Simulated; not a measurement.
# FeGe: which structure wins at one pressure

Which of rocksalt, CsCl, zincblende, anti NiAs has the lowest enthalpy for FeGe at one common pressure? The runs shown use LAPW. Companion runs by PAW are cited.

Program: an electronic-structure code. Level of theory: DFT, PBEsol, all-electron LAPW, scalar-relativistic. These are calculated values, not measurements.

### 1 The system as given

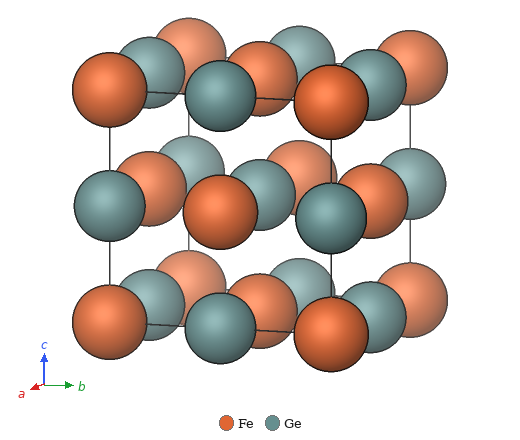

Start, viewed slightly off an axis; iron orange, germanium teal. Atoms on the faces are drawn again on the opposite ones. The cell drawn here is the conventional one.

Coordinates:

```cif
data_structure
_symmetry_space_group_name_H-M 'Fm-3m'
_symmetry_Int_Tables_number 225
_cell_length_a 4.6271
_cell_length_b 4.6271
_cell_length_c 4.6271
_cell_angle_alpha 90.000
_cell_angle_beta 90.000
_cell_angle_gamma 90.000
_cell_volume 99.07
loop_
_atom_site_label
_atom_site_type_symbol
_atom_site_symmetry_multiplicity
_atom_site_Wyckoff_symbol
_atom_site_fract_x
_atom_site_fract_y
_atom_site_fract_z
_atom_site_occupancy
Fe1 Fe 4 a 0.00000 0.00000 0.00000 1
Ge1 Ge 4 b 0.50000 0.00000 0.00000 1
```

The file gives the conventional cell by its symmetry; the runs use the cell typed in the input.

Atoms are numbered in the order of the input: Fe1, Ge2.

### 2 Rocksalt at the PAW cell, LAPW

Input file input.yaml:

```yaml
crystal:
  lattice:
    - [0.0, 2.3135482818, 2.3135482818]
    - [2.3135482818, 0.0, 2.3135482818]
    - [2.3135482818, 2.3135482818, 0.0]
  atoms:
    - { symbol: Fe, position: [0.0, 0.0, 0.0], spin: 2.5 }
    - { symbol: Ge, position: [0.5, 0.5, 0.5] }
magnetization:
  spin_polarized: true
kpoints:
  mp_grid: { grid: [14, 14, 14] }
scf:
  occupations: { method: fermi_dirac, width: 0.08 }
hamiltonian:
  xc: pbesol
  pseudopotentials: { kind: all_electron, lapw: { basis_error: 0.0005 } }
output:
  forces: true
  stress: true
  eigenvalues: true
  populations: true
```

Launch:

```bash
> dft run input.yaml --threads 2 --pin off --max-ram 7168MiB --backend cpu --events-out ev --progress --plain --runs-dir out
```

The log of the run, cut to the lines that bear on the results:

```text
Fe: projections on atomic orbitals take those of the free atom 1s2 2s2 2p6 3s2 3p6 3d6 4s2, of charge +0.00 (hamiltonian.pseudopotentials.projection_atoms)
Ge: projections on atomic orbitals take those of the free atom 1s2 2s2 2p6 3s2 3p6 3d10 4s2 4p2, of charge +0.00 (hamiltonian.pseudopotentials.projection_atoms)
LAPW: plane waves up to 10.132 Å⁻¹, error target 5.0e-4 eV per atom; small_component_spin mean_spin; Fe in spheres of 1.154 Å, 16 of its electrons in bands, Dirac shells []; Ge in spheres of 1.160 Å, 22 of its electrons in bands, Dirac shells []
[...]
Pseudopotentials: kind: all_electron
Pseudopotential: Fe, LAPW, valence charge 16, Koelling and Harmon's equation, gaussian nucleus
Pseudopotential: Ge, LAPW, valence charge 22, Koelling and Harmon's equation, gaussian nucleus
Functional definition: PBEsol
[...]
Crystal: 2 atoms, lattice volume = 24.767 Å³
Basis set: ecut = 391.1136051582035 eV, 411 PW (Γ), exchange–correlation at level 2
Bands: 25, of which v1, the nominal top of the filled ones, is band 19 counted from 1 (18 counted from 0)
Symmetry: 48 space group operations
Space group: Fm-3m (ITA 225), of the structure as read, at distance tolerance 2.9e-5 Å
Magnetic group: BNS 225.116 (UNI 1618), of the structure as read, at distance tolerance 2.9e-5 Å
k-points: 104 of 2744
[...]
Starting moments: Σ|m| = 2.5 μB on 1 of 2 sites
[...]
SCF iter   3: F=—  HF=-91676.522220 eV  |F-HF|=—  |Δ(HF+E_count)|=   7.33e-4  Δρ=1.04e-4 (↑1.04e-4 ↓2.88e-5)  dr2=2.70e-6  dr2_m=8.00e-7  M=0.847 μB ∫|m|=0.992 μB  ethr=2.63e-6  ⟨swp⟩=2.5  Hψ=14765  notcnv=0
an SCF towards Hund's moment on open shells that bore less, with the run's symmetry operations kept, reached no lower state that the run goes on to. This is no proof of a minimum
WARN: the starting moments were not kept: the SCF closed with an absolute magnetisation of 5.0e-6 μB, where they sum to 2.5 μB in size (1 site). That is at most 0.1 of that sum. Measured as dr2_m measures the in/out step, that magnetisation stands 6.2e-12 eV from none, at or under the [...]
SCF converged after 2 iterations
Magnetization: 0.0000 μB (19.0000 up, 19.0000 down)
Absolute magnetization: 0.0000 μB (∫|ρ↑−ρ↓|)
Spin contamination: 0.0000 ħ² per cell (⟨S²⟩ above its minimum at these occupations)
Per-site moments (μB) at R_I (Å): [(4.235294769117104e-6, 1.1536776438871716), (-4.1506798531543154e-7, 1.1598706034382724)]
Free energy (F): -91676.529899 eV
[...]
E sigma→0 (E₀):  -91676.512483 eV
Entropy (-TS):   -0.034833 eV (-17.416 meV/atom)
Fermi energy:    18.634285 eV
[...]
--- Forces (eV/Å), atoms counted from 1 ---
  atom   1  Fe     0.00000000     0.00000000    -0.00000000
  atom   2  Ge     0.00000000    -0.00000000     0.00000000
[...]
--- Stress (GPa, compression-positive) ---
       14.049319       0.000000       0.000000
        0.000000      14.049319      -0.000000
        0.000000      -0.000000      14.049319
  P = ⅓ Tr σ = 14.0493 GPa (140.493 kbar)
--- Band table (eV; the first three rows and the last of 208) ---
[... band rows left out ...]
[...]
--- Löwdin populations: 2 sites ---
  site symbol       q [e]    m [muB]
     0     Fe     25.5796     0.0000
     1     Ge     32.2950    -0.0000
  spilling = 0.002162 (of n_electrons = 58.000000)
```

Run time: 1.7 min. Hardware: 2 threads of Intel Xeon 6975P-C (Granite Rapids), shared host; peak memory 1.2 GiB.

Read from it: pressure 14.05 GPa; no gap; the start moments died away.

### 3 CsCl at the PAW cell, LAPW

Edit input.yaml of step 2 so:

```diff
@@ -2,5 +2,5 @@
   lattice:
-    - [0.0, 2.3135482818, 2.3135482818]
-    - [2.3135482818, 0.0, 2.3135482818]
-    - [2.3135482818, 2.3135482818, 0.0]
+    - [2.7891685908, 0.0, 0.0]
+    - [0.0, 2.7891685908, 0.0]
+    - [0.0, 0.0, 2.7891685908]
   atoms:
```

Launch:

```bash
> dft run input.yaml --threads 2 --pin off --max-ram 7168MiB --backend cpu --events-out ev --progress --plain --runs-dir out
```

The log of the run, cut to the lines that bear on the results:

```text
Fe: projections on atomic orbitals take those of the free atom 1s2 2s2 2p6 3s2 3p6 3d6 4s2, of charge +0.00 (hamiltonian.pseudopotentials.projection_atoms)
Ge: projections on atomic orbitals take those of the free atom 1s2 2s2 2p6 3s2 3p6 3d10 4s2 4p2, of charge +0.00 (hamiltonian.pseudopotentials.projection_atoms)
LAPW: plane waves up to 9.629 Å⁻¹, error target 5.0e-4 eV per atom; small_component_spin mean_spin; Fe in spheres of 1.207 Å, 16 of its electrons in bands, Dirac shells []; Ge in spheres of 1.209 Å, 22 of its electrons in bands, Dirac shells []
[...]
Pseudopotentials: kind: all_electron
Pseudopotential: Fe, LAPW, valence charge 16, Koelling and Harmon's equation, gaussian nucleus
Pseudopotential: Ge, LAPW, valence charge 22, Koelling and Harmon's equation, gaussian nucleus
Functional definition: PBEsol
[...]
Crystal: 2 atoms, lattice volume = 21.698 Å³
Basis set: ecut = 353.278153475328 eV, 341 PW (Γ), exchange–correlation at level 2
[...]
WARN: the starting moments were not kept: the SCF closed with an absolute magnetisation of 8.3e-7 μB, where they sum to 2.5 μB in size (1 site). That is at most 0.1 of that sum. Measured as dr2_m measures the in/out step, that magnetisation stands 1.2e-14 eV from none, at or under the [...]
SCF converged after 11 iterations
Magnetization: 0.0000 μB (19.0000 up, 19.0000 down)
Absolute magnetization: 0.0000 μB (∫|ρ↑−ρ↓|)
Spin contamination: 0.0000 ħ² per cell (⟨S²⟩ above its minimum at these occupations)
Per-site moments (μB) at R_I (Å): [(8.197394052444906e-8, 1.206546763384557), (1.593489891149602e-7, 1.2089440556922681)]
Free energy (F): -91677.459908 eV
[...]
E sigma→0 (E₀):  -91677.454259 eV
Entropy (-TS):   -0.011299 eV (-5.650 meV/atom)
Fermi energy:    22.223551 eV
[...]
--- Forces (eV/Å), atoms counted from 1 ---
  atom   1  Fe    -0.00000000     0.00000000    -0.00000000
  atom   2  Ge    -0.00000000     0.00000000    -0.00000000
[...]
--- Stress (GPa, compression-positive) ---
       17.077466       0.000000       0.000000
        0.000000      17.077466       0.000000
        0.000000       0.000000      17.077466
  P = ⅓ Tr σ = 17.0775 GPa (170.775 kbar)
--- Band table (eV; the first three rows and the last of 240) ---
[... band rows left out ...]
[...]
--- Löwdin populations: 2 sites ---
  site symbol       q [e]    m [muB]
     0     Fe     25.6559     0.0000
     1     Ge     32.1568     0.0000
  spilling = 0.003229 (of n_electrons = 58.000000)
```

Run time: 23 s. Hardware: 2 threads of Intel Xeon 6975P-C (Granite Rapids), shared host; peak memory 0.8 GiB.

This run gives: pressure 17.08 GPa; no gap; the start moments died away.

### 4 Zincblende at the PAW cell, LAPW

Input file input.yaml:

```yaml
crystal:
  lattice:
    - [0.0, 2.5025705494, 2.5025705494]
    - [2.5025705494, 0.0, 2.5025705494]
    - [2.5025705494, 2.5025705494, 0.0]
  atoms:
    - { symbol: Fe, position: [0.0, 0.0, 0.0], spin: 2.5 }
    - { symbol: Ge, position: [0.25, 0.25, 0.25] }
magnetization:
  spin_polarized: true
kpoints:
  mp_grid: { grid: [12, 12, 12] }
scf:
  occupations: { method: fermi_dirac, width: 0.08 }
hamiltonian:
  xc: pbesol
  pseudopotentials: { kind: all_electron, lapw: { basis_error: 0.0005 } }
output:
  forces: true
  stress: true
  eigenvalues: true
  populations: true
```

Launch:

```bash
> dft run input.yaml --threads 2 --pin off --max-ram 7168MiB --backend cpu --events-out ev --progress --plain --runs-dir out
```

The log of the run, cut to the lines that bear on the results:

```text
Fe: projections on atomic orbitals take those of the free atom 1s2 2s2 2p6 3s2 3p6 3d6 4s2, of charge +0.00 (hamiltonian.pseudopotentials.projection_atoms)
Ge: projections on atomic orbitals take those of the free atom 1s2 2s2 2p6 3s2 3p6 3d10 4s2 4p2, of charge +0.00 (hamiltonian.pseudopotentials.projection_atoms)
LAPW: plane waves up to 10.931 Å⁻¹, error target 5.0e-4 eV per atom; small_component_spin mean_spin; Fe in spheres of 1.078 Å, 16 of its electrons in bands, Dirac shells []; Ge in spheres of 1.089 Å, 22 of its electrons in bands, Dirac shells []
[...]
Pseudopotentials: kind: all_electron
Pseudopotential: Fe, LAPW, valence charge 16, Koelling and Harmon's equation, gaussian nucleus
Pseudopotential: Ge, LAPW, valence charge 22, Koelling and Harmon's equation, gaussian nucleus
Functional definition: PBEsol
[...]
Crystal: 2 atoms, lattice volume = 31.346 Å³
Basis set: ecut = 455.2590716551237 eV, 701 PW (Γ), exchange–correlation at level 2
[...]
WARN: the starting moments were not kept: the SCF closed with an absolute magnetisation of 5.4e-6 μB, where they sum to 2.5 μB in size (1 site). That is at most 0.1 of that sum. Measured as dr2_m measures the in/out step, that magnetisation stands 7.3e-12 eV from none, at or under the [...]
SCF converged after 19 iterations
Magnetization: -0.0000 μB (19.0000 up, 19.0000 down)
Absolute magnetization: 0.0000 μB (∫|ρ↑−ρ↓|)
Spin contamination: 0.0000 ħ² per cell (⟨S²⟩ above its minimum at these occupations)
Per-site moments (μB) at R_I (Å): [(-4.113704379804517e-6, 1.0780259534554166), (4.4277184407803816e-7, 1.08926368479263)]
Free energy (F): -91675.388148 eV
[...]
E sigma→0 (E₀):  -91675.369077 eV
Entropy (-TS):   -0.038141 eV (-19.071 meV/atom)
Fermi energy:    13.197884 eV
[...]
--- Forces (eV/Å), atoms counted from 1 ---
  atom   1  Fe     0.00000000    -0.00000000    -0.00000000
  atom   2  Ge    -0.00000000     0.00000000     0.00000000
[...]
--- Stress (GPa, compression-positive) ---
       16.984568      -0.000000       0.000000
       -0.000000      16.984568      -0.000000
        0.000000      -0.000000      16.984568
  P = ⅓ Tr σ = 16.9846 GPa (169.846 kbar)
--- Band table (eV; the first three rows and the last of 144) ---
[... band rows left out ...]
[...]
--- Löwdin populations: 2 sites ---
  site symbol       q [e]    m [muB]
     0     Fe     25.6313    -0.0000
     1     Ge     32.2438     0.0000
  spilling = 0.002154 (of n_electrons = 58.000000)
```

It took 79 s on 2 threads of Intel Xeon 6975P-C (Granite Rapids), shared host; peak memory 0.98 GiB.

In short: pressure 16.98 GPa; the start moments died away.

### 5 Anti NiAs at the PAW cell, LAPW

Input file input.yaml:

```yaml
crystal:
  lattice:
    - [3.3821173314, 0.0, 0.0]
    - [-1.6910586657, 2.9289995276, 0.0]
    - [0.0, 0.0, 4.9887272896]
  atoms:
    - { symbol: Ge, position: [0.0, 0.0, 0.0] }
    - { symbol: Ge, position: [0.0, 0.0, 0.5] }
    - { symbol: Fe, position: [0.3333333333, 0.6666666667, 0.25], spin: 2.5 }
    - { symbol: Fe, position: [0.6666666667, 0.3333333333, 0.75], spin: 2.5 }
magnetization:
  spin_polarized: true
kpoints:
  mp_grid: { grid: [11, 11, 6] }
scf:
  occupations: { method: fermi_dirac, width: 0.08 }
hamiltonian:
  xc: pbesol
  pseudopotentials: { kind: all_electron, lapw: { basis_error: 0.0005 } }
output:
  forces: true
  stress: true
  eigenvalues: true
  populations: true
```

Launch:

```bash
> dft run input.yaml --threads 2 --pin off --max-ram 7168MiB --backend cpu --events-out ev --progress --plain --runs-dir out
```

The log of the run, cut to the lines that bear on the results:

```text
Ge: projections on atomic orbitals take those of the free atom 1s2 2s2 2p6 3s2 3p6 3d10 4s2 4p2, of charge +0.00 (hamiltonian.pseudopotentials.projection_atoms)
Fe: projections on atomic orbitals take those of the free atom 1s2 2s2 2p6 3s2 3p6 3d6 4s2, of charge +0.00 (hamiltonian.pseudopotentials.projection_atoms)
LAPW: plane waves up to 10.114 Å⁻¹, error target 5.0e-4 eV per atom; small_component_spin mean_spin; Fe in spheres of 1.155 Å, 16 of its electrons in bands, Dirac shells []; Ge in spheres of 1.162 Å, 22 of its electrons in bands, Dirac shells []
[...]
Pseudopotentials: kind: all_electron
Pseudopotential: Ge, LAPW, valence charge 22, Koelling and Harmon's equation, gaussian nucleus
Pseudopotential: Fe, LAPW, valence charge 16, Koelling and Harmon's equation, gaussian nucleus
Functional definition: PBEsol
[...]
Crystal: 4 atoms, lattice volume = 49.419 Å³
Basis set: ecut = 389.7594995787604 eV, 893 PW (Γ), exchange–correlation at level 2
[...]
WARN: the starting moments were not kept: the SCF closed with an absolute magnetisation of 5.8e-6 μB, where they sum to 5 μB in size (2 sites). That is at most 0.1 of that sum. Measured as dr2_m measures the in/out step, that magnetisation stands 3.0e-12 eV from none, at or under the [...]
Per-site moments (μB) at R_I (Å): [(-4.5403825232881445e-7, 1.1615223909253958), (-4.5403825232881445e-7, 1.1615223909253958), (2.0424679938457757e-6, 1.1554515448991527), (2.0424679938457757e-6, 1.1554515448991527)]
Free energy (F): -183353.320492 eV
[...]
E sigma→0 (E₀):  -183353.300253 eV
Entropy (-TS):   -0.040478 eV (-10.119 meV/atom)
Fermi energy:    18.755617 eV
[...]
--- Forces (eV/Å), atoms counted from 1 ---
  atom   1  Ge     0.00000000     0.00000000     0.00000000
  atom   2  Ge     0.00000000     0.00000000    -0.00000000
  atom   3  Fe     0.00000000    -0.00000000     0.00000000
  atom   4  Fe    -0.00000000     0.00000000     0.00000000
[...]
--- Stress (GPa, compression-positive) ---
       17.056144      -0.000000      -0.000000
       -0.000000      17.056144      -0.000000
       -0.000000      -0.000000      17.026935
  P = ⅓ Tr σ = 17.0464 GPa (170.464 kbar)
--- Band table (eV; the first three rows and the last of 128) ---
[...]
--- Löwdin populations: 4 sites ---
  site symbol       q [e]    m [muB]
     0     Ge     32.2686    -0.0000
     1     Ge     32.2686    -0.0000
     2     Fe     25.5842     0.0000
     3     Fe     25.5842     0.0000
  spilling = 0.002538 (of n_electrons = 116.000000)
```

Wall time 47 s (2 threads of Intel Xeon 6975P-C (Granite Rapids), shared host); peak memory 1.2 GiB.

This run gives: pressure 17.05 GPa; no gap; the start moments died away.

### 6 Side by side

The PAW rows are taken from companion runs at the same settings.

Enthalpy per atom, H = F + pV at p = 17 GPa, from each method's lowest phase:

```
             method       start  space group, start → end  volume (Å³/atom)  pressure (GPa)  enthalpy (meV/atom)  largest moment (μB)
LAPW, at PAW's cell    rocksalt                     Fm-3m            12.383            14.0                627.8                 0.00
LAPW, at PAW's cell        CsCl                     Pm-3m            10.849            17.1                  0.0                 0.00
LAPW, at PAW's cell  zincblende                     F-43m            15.673            17.0               1547.7                 0.00
LAPW, at PAW's cell   anti NiAs                  P6_3/mmc            12.355            17.0                559.6                 0.00
                PAW    rocksalt             Fm-3m → Fm-3m            12.383            17.0                632.3                 0.86
                PAW        CsCl             Pm-3m → Pm-3m            10.849            17.0                  0.0                 0.00
                PAW  zincblende             F-43m → F-43m            15.673            17.0               1549.3                 0.00
                PAW   anti NiAs       P6_3/mmc → P6_3/mmc            12.355            17.0                560.0                 0.00
```

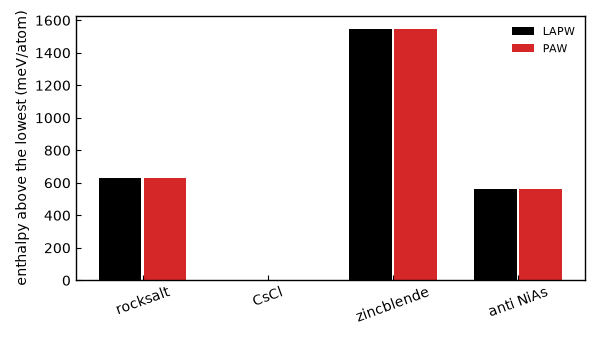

Enthalpy of each start above the lowest.

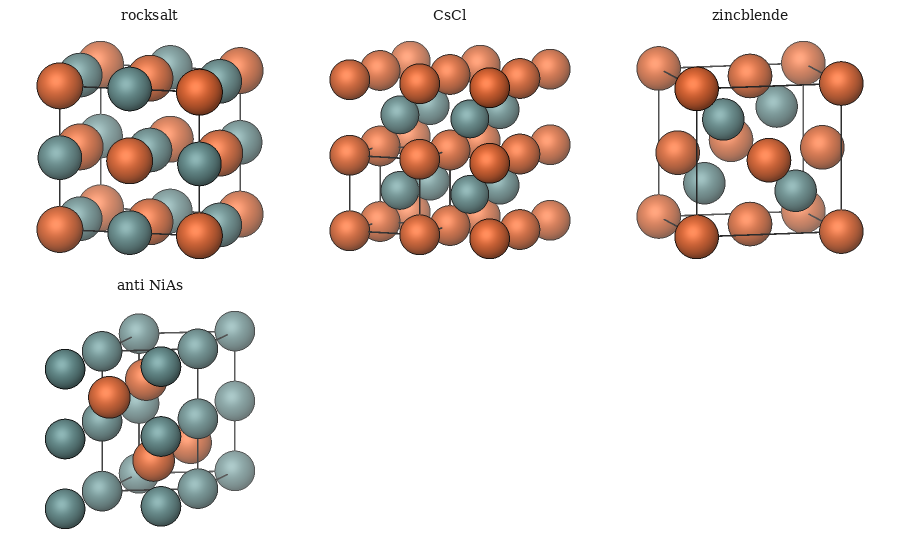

The relaxed phases, each at its own scale.

### 7 Results

```
     quantity                                 value
     pressure                                17 GPa
lowest (LAPW)  CsCl, 559.6 meV/atom under anti NiAs
 lowest (PAW)  CsCl, 560.0 meV/atom under anti NiAs
```

In words: By LAPW the order is CsCl < anti NiAs < rocksalt < zincblende. By PAW the order is CsCl < anti NiAs < rocksalt < zincblende. The methods agree on the lowest phase. Only these structures were tried, with electrons smeared by 0.08 eV and without vibrations, so the true ground state may be another. The k meshes differ between phases and weren't tested, which can move differences by some meV. Other magnetic orders may lie lower; this is the state that the run reached. With one magnetic atom in the cell only ferromagnetic order fits; the real order can differ.
